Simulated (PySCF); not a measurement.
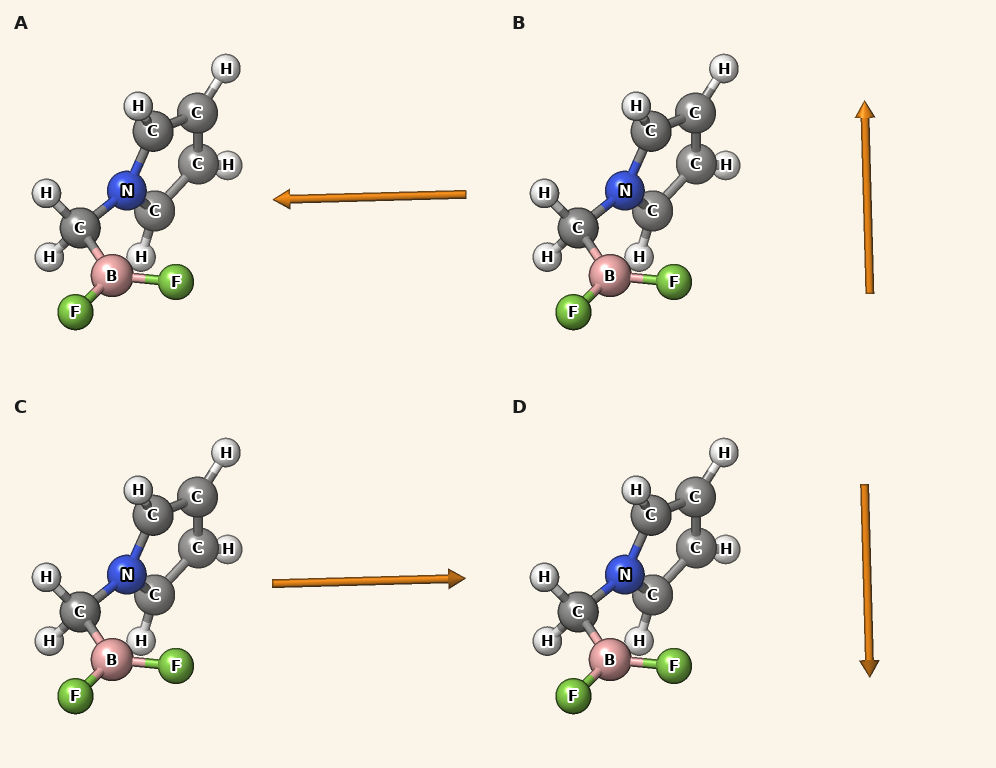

The same molecule four times, each with an arrow. Computed geometry: GFN2-xTB optimisation. No frequency run is at hand to confirm it as a minimum. Level of theory: CAM-B3LYP/def2-SVPD, gas phase (PySCF 2.14.0).

**Which arrow points along the dipole moment, from the negative to the positive end?**

A. The dipole moment is 1.85 D.

The geometry is semi-empirical. Around B such bond lengths and angles can be off by a tenth of an ångström or more and by several degrees, and values that hang on the shape move with them.

Timing: the TDDFT CAM-B3LYP/def2-SVPD run behind this (15 atoms in its input) took 65 s (wall time) on one thread of Arm Neoverse V1, with a peak memory of 1.1 GiB. The host was shared with other jobs.
